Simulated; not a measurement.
# Single-point calculation, with input and output: As2CO3

As2CO3 (P4/mmm, 12 atoms in the cell), computed with DFT PBE, scalar-relativistic, plane waves, PAW, no spin polarisation.

The structure was made by a generator, so it may or may not be a known phase. Figures and captions count atoms from 1; the log counts them from 0 in places.

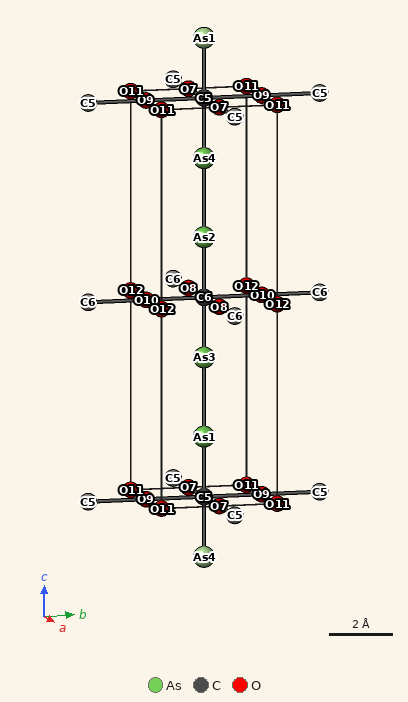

Figure 1. The structure as given in the input (ball-and-stick view of the cell of the calculation, seen slightly off an axis; neighbours outside the cell are drawn fainter; atoms are numbered from 1 in the order of the input). An atom can appear more than once, as a periodic image.

Input
```yaml
crystal:
  lattice:
    - [3.8164390349, 0.0, 0.0]
    - [0.0, 3.8164390349, 0.0]
    - [0.0, 0.0, 12.8763828296]
  atoms:
    - { symbol: As, position: [0.5, 0.5, 0.150778252] }
    - { symbol: As, position: [0.5, 0.5, 0.650778252] }
    - { symbol: As, position: [0.5, 0.5, 0.349221748] }
    - { symbol: As, position: [0.5, 0.5, 0.849221748] }
    - { symbol: C, position: [0.5, 0.5, 0.0] }
    - { symbol: C, position: [0.5, 0.5, 0.5] }
    - { symbol: O, position: [0.0, 0.5, 0.0] }
    - { symbol: O, position: [0.0, 0.5, 0.5] }
    - { symbol: O, position: [0.5, 0.0, 0.0] }
    - { symbol: O, position: [0.5, 0.0, 0.5] }
    - { symbol: O, position: [0.0, 1.0, 0.0] }
    - { symbol: O, position: [0.0, 1.0, 0.5] }
basis:
  ecutwfc: 420
kpoints:
  mp_grid: { grid: [6, 6, 2] }
hamiltonian:
  xc: pbe
scf:
  occupations: { method: gaussian, width: 0.2 }
  lower_state_search: "off"
output:
  forces: true
  stress: true
  eigenvalues: true
```

Run on 1 thread of Arm Neoverse N1, 54 GiB of memory available, shared host.

Run as:
```bash
dft run input.yaml --threads 1 --pin off --max-ram 2560MiB --backend cpu --events-out ev --progress --plain --runs-dir out
```

Output
```
Engine: dft, aarch64-unknown-linux-gnu
Pseudopotentials: kind: paw
Pseudopotential: As, paw, valence charge 15, recommended cutoff 420 eV (normal), As.paw
Pseudopotential: C, paw, valence charge 4, recommended cutoff 420 eV (normal), C.paw
Pseudopotential: O, paw, valence charge 6, recommended cutoff 420 eV (normal), O.paw
Functional definition: PBE
  parameter kappa = 0.804
  parameter beta = 0.06672455060314922
  exchange = pbe_x(kappa = kappa, mu = beta*pi^2/3)
  correlation = pbe_c(beta = beta)
Crystal: 12 atoms, lattice volume = 187.547 Å³
Basis set: ecut = 420 eV, 3651 PW (Γ), exchange–correlation on 54×54×180 points (8 copies of the dense FFT grid, shifted against one another)
Bands: 64, of which v1, the nominal top of the filled ones, is band 52 counted from 1 (51 counted from 0)
Symmetry: 32 space group operations
Space group: P4/mmm (ITA 123), of the structure as read, at distance tolerance 5.7e-5 Å
k-points: 20 of 72
Non-local potential: As, projectors of the file, l = 0: 2, l = 1: 2, l = 2: 3, l = 3: 1
Non-local potential: C, projectors of the file, l = 0: 2, l = 1: 2, l = 2: 1
Non-local potential: O, projectors of the file, l = 0: 2, l = 1: 2, l = 2: 1
PAW form: soft (Blöchl's): semilocal exchange-correlation on the pseudo side does not see the compensation charge
PAW one-centre angular grid: As, 590 points (default); XC on 64 Gauss nodes
PAW one-centre angular grid: C, 110 points (default); XC on 64 Gauss nodes
PAW one-centre angular grid: O, 110 points (default); XC on 64 Gauss nodes
Initial density: superposition of atomic densities (neutral atoms: chi_scale 0, normalization atom), corrected by the library's trained network
Initial wavefunctions: pseudopotential atomic-orbital guess
Functional: x = pbe(κ = 0.804, μ = 0.2195149727645171), c = pbe(β = 0.06672455060314922)
SCF iter   1: F=—  HF=-23298.693817 eV  |F-HF|=—  |Δ(HF+E_count)|=         —  Δρ=2.40e-2  dr2=2.28e0  ethr=1.77e-3  ⟨swp⟩=5.2  Hψ=4389  notcnv=0
preconditioner: auto → LDOS  [metal: Δε(μ)=0.021 eV  Ē_g=9.444 eV  σ=0.200 eV  W_gap=0.06  n_scr=50 (ndim 8)  ℏωp=21.7 eV  f_vac=0.106  D(μ)=8.31/eV (n_scr^D=74)  β→1.0]
SCF iter   2: F=—  HF=-23298.455871 eV  |F-HF|=—  |Δ(HF+E_count)|=   2.38e-1  Δρ=8.78e-3  dr2=9.24e-2  ethr=1.77e-3  ⟨swp⟩=2.0  Hψ=1629  notcnv=0  defer=39
SCF iter   3: F=—  HF=-23298.456837 eV  |F-HF|=—  |Δ(HF+E_count)|=   9.66e-4  Δρ=2.98e-3  dr2=3.02e-2  ethr=8.89e-5  ⟨swp⟩=2.0  Hψ=1822  notcnv=0  defer=39
SCF iter   4: F=—  HF=-23298.454156 eV  |F-HF|=—  |Δ(HF+E_count)|=   2.68e-3  Δρ=9.94e-4  dr2=2.58e-3  ethr=2.90e-5  ⟨swp⟩=2.0  Hψ=1539  notcnv=0  defer=39
SCF iter   5: F=—  HF=-23298.453965 eV  |F-HF|=—  |Δ(HF+E_count)|=   1.91e-4  Δρ=1.97e-4  dr2=1.13e-4  ethr=2.48e-6  ⟨swp⟩=1.1  Hψ=1244  notcnv=0  defer=39
SCF iter   6: F=—  HF=-23298.453961 eV  |F-HF|=—  |Δ(HF+E_count)|=   3.97e-6  Δρ=3.24e-5  dr2=1.89e-6  ethr=1.09e-7  ⟨swp⟩=2.1  Hψ=1529  notcnv=0  defer=39
SCF iter   7: F=—  HF=-23298.453658 eV  |F-HF|=—  |Δ(HF+E_count)|=   3.04e-4  Δρ=2.47e-5  dr2=9.46e-7  ethr=1.82e-9  ⟨swp⟩=2.0  Hψ=1954  notcnv=0  defer=11
SCF iter   8: F=-23298.453658 eV  HF=-23298.453658 eV  |F-HF|=3.18e-8  |Δ(HF+E_count)|=   2.99e-8  Δρ=6.59e-6  dr2=6.55e-8  ethr=9.62e-11  ⟨swp⟩=7.2  Hψ=4667  notcnv=0
SCF 1 converged in 8 iterations: F = -23298.453658 eV  dr2 = 6.55e-8
  greatest PAW one-centre occupation: 0.999 electrons in one spin orbital (limit 2), on the As atom at site 3 (counted from 0), in its partial waves of l = 2
SCF converged after 8 iterations
Free energy (F): -23298.453658 eV
Harris-Foulkes:  -23298.453658 eV  (|F-HF|=3.18e-8)
Internal energy: -23298.284349 eV  (E = F + TS)
E sigma→0 (E₀):  -23298.369004 eV
Entropy (-TS):   -0.169308 eV (-14.109 meV/atom)
Fermi energy:    5.796405 eV
--- Per-component energies (eV) ---
  E_band       = -1320.178045
  E_kinetic    = 1584.124450
  E_local      = -11036.465638  (includes V_loc(G=0)·N_el)
  E_nonlocal   = -2338.147609
  E_hartree    = 5362.536555
  E_xc         = -838.922575
  E_vxc        = -978.183780  (∫ρ·V_xc dr)
  E_paw        = -8469.623171  (= ΣΔE_a)
  E_vpaw       = 723.402872  (= ΣTr[D̂ρ^β])
  E_aug_tail   = 0.013003  (compensation charges beyond the density's cutoff)
  E_ewald      = -7561.799363
  E_smearing   = -0.169308  (= −TS)
  E_closure    = -0.000000  (closes the sum)
  Σ components = -23298.453658   (vs F -23298.453658, Δ=0.00e0)
--- Forces (eV/Å), atoms counted from 1 ---
  atom   1  As    -0.00000000     0.00000000     0.17506551
  atom   2  As    -0.00000000     0.00000000     0.17506551
  atom   3  As     0.00000000     0.00000000    -0.17506551
  atom   4  As     0.00000000     0.00000000    -0.17506551
  atom   5  C     -0.00000000     0.00000000     0.00000000
  atom   6  C     -0.00000000     0.00000000     0.00000000
  atom   7  O      0.00000000    -0.00000000     0.00000000
  atom   8  O      0.00000000     0.00000000     0.00000000
  atom   9  O      0.00000000    -0.00000000     0.00000000
  atom  10  O      0.00000000    -0.00000000     0.00000000
  atom  11  O     -0.00000000    -0.00000000     0.00000000
  atom  12  O      0.00000000    -0.00000000    -0.00000000
  max |Σ_I F_I| component: 3.10e-25 eV/Å
--- Stress (GPa, compression-positive) ---
       -0.154443       0.000000       0.000000
       -0.000000      -0.154443       0.000000
        0.000000       0.000000       0.836606
  P = ⅓ Tr σ = 0.1759 GPa (1.759 kbar)
--- Band table (eV; the first three rows and the last of 20) ---
  k-point 0: bands = ["-30.3726", "-30.3718", "-30.3345", "-30.3344", "-30.3339", "-30.3339", "-30.3319", "-30.3318", "-30.3315", "-30.3315", "-30.3240", "-30.3240", "-30.3234", "-30.3234", "-30.2992", "-30.2992", "-30.2985", "-30.2985", "-30.2944", "-30.2936", "-15.3702", "-15.3679", "-11.8385", "-11.8384", "-9.7747", "-9.7586", "-6.5636", "-6.0739", "-5.4483", "-5.0929", "-2.4638", "-2.4638", "-2.4574", "-2.4574", "-2.3763", "-0.8003", "0.1335", "0.8118", "0.8118", "0.8190", "0.8190", "1.9987", "2.7535", "3.1886", "3.1964", "3.8662", "5.6714", "5.6714", "5.7586", "5.9265", "6.2572", "6.2572", "7.0906", "7.1356", "7.1356", "7.9014", "7.9014", "8.6019", "8.6019", "8.6611", "8.6611", "10.7722", "11.1317", "11.8971"]
  k-point 1: bands = ["-30.3722", "-30.3722", "-30.3344", "-30.3344", "-30.3339", "-30.3339", "-30.3319", "-30.3319", "-30.3315", "-30.3315", "-30.3237", "-30.3237", "-30.3237", "-30.3237", "-30.2988", "-30.2988", "-30.2988", "-30.2988", "-30.2940", "-30.2940", "-15.3690", "-15.3690", "-11.8384", "-11.8384", "-9.7667", "-9.7667", "-6.3687", "-6.3687", "-5.2189", "-5.2189", "-2.4606", "-2.4606", "-2.4606", "-2.4606", "-1.8470", "-1.8470", "0.8150", "0.8150", "0.8150", "0.8150", "1.4304", "1.4304", "3.0390", "3.0390", "3.1927", "3.1927", "5.7820", "5.7820", "5.8969", "5.8969", "5.8969", "5.8969", "7.5911", "7.5911", "7.5911", "7.5911", "8.6239", "8.6239", "8.6239", "8.6239", "8.9343", "8.9343", "11.4085", "11.4085"]
  k-point 2: bands = ["-30.3725", "-30.3717", "-30.3341", "-30.3341", "-30.3340", "-30.3340", "-30.3316", "-30.3316", "-30.3315", "-30.3315", "-30.3242", "-30.3240", "-30.3235", "-30.3233", "-30.2993", "-30.2992", "-30.2986", "-30.2985", "-30.2943", "-30.2935", "-15.1916", "-15.1894", "-12.0426", "-12.0422", "-9.9662", "-9.9535", "-6.4649", "-6.2392", "-5.4986", "-5.3419", "-3.0642", "-2.2909", "-2.2846", "-1.7356", "-1.2424", "-0.6844", "-0.0361", "0.5286", "0.5346", "1.6724", "1.8941", "1.9466", "2.2794", "2.9756", "3.1515", "3.8937", "5.3154", "5.3369", "5.6799", "5.6951", "5.7549", "6.3342", "7.0777", "7.2049", "7.2084", "7.2131", "7.8925", "7.9655", "7.9865", "8.6261", "8.6754", "11.0858", "11.1376", "11.3043"]
  k-point 19: bands = ["-30.3714", "-30.3714", "-30.3348", "-30.3348", "-30.3323", "-30.3323", "-30.3316", "-30.3316", "-30.3292", "-30.3292", "-30.3243", "-30.3243", "-30.3243", "-30.3243", "-30.2993", "-30.2993", "-30.2993", "-30.2993", "-30.2930", "-30.2930", "-12.9063", "-12.9063", "-12.9063", "-12.9063", "-12.2462", "-12.2462", "-8.3999", "-8.3999", "-5.3071", "-5.3071", "-2.3041", "-2.3041", "1.6276", "1.6276", "1.6276", "1.6276", "2.2803", "2.2803", "3.1843", "3.1843", "3.5458", "3.5458", "3.7441", "3.7441", "3.8612", "3.8612", "3.9223", "3.9223", "3.9223", "3.9223", "4.2365", "4.2365", "4.2365", "4.2365", "5.9851", "5.9851", "6.1729", "6.1729", "6.1729", "6.1729", "7.7425", "7.7425", "7.7425", "7.7425"]
```

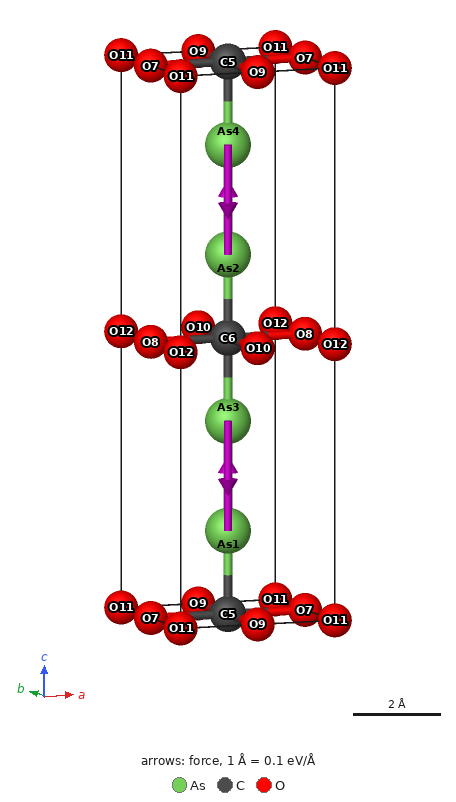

Figure 2. Forces on the atoms as pink arrows (ball-and-stick view of the cell of the calculation, seen slightly off an axis; atoms are numbered from 1 in the order of the input). The largest act on all 4 As atoms (0.18 eV/Å). The geometry is not a stationary point of this energy.

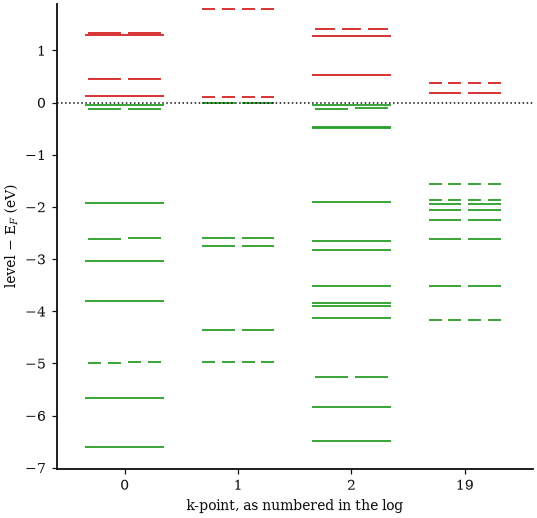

Figure 3. Kohn–Sham levels near the Fermi level (dotted) at the few k-points that the log prints; levels within 0.02 eV of each other stand side by side. The system is metallic on the full mesh.

Key numbers

| quantity | value |
| --- | --- |
| outcome | converged |
| space group (tolerance 0.01 Å) | P4/mmm (123) |
| electrons treated | 104 |
| free energy | −23298.4537 eV |
| Fermi energy | 5.796 eV |
| gap on the k-point mesh | none (metallic) |
| pressure | 0.18 GPa |
| largest force (length of the vector) | 0.175 eV/Å |
| wall time | 27 s |
| peak memory | 0.51 GiB |
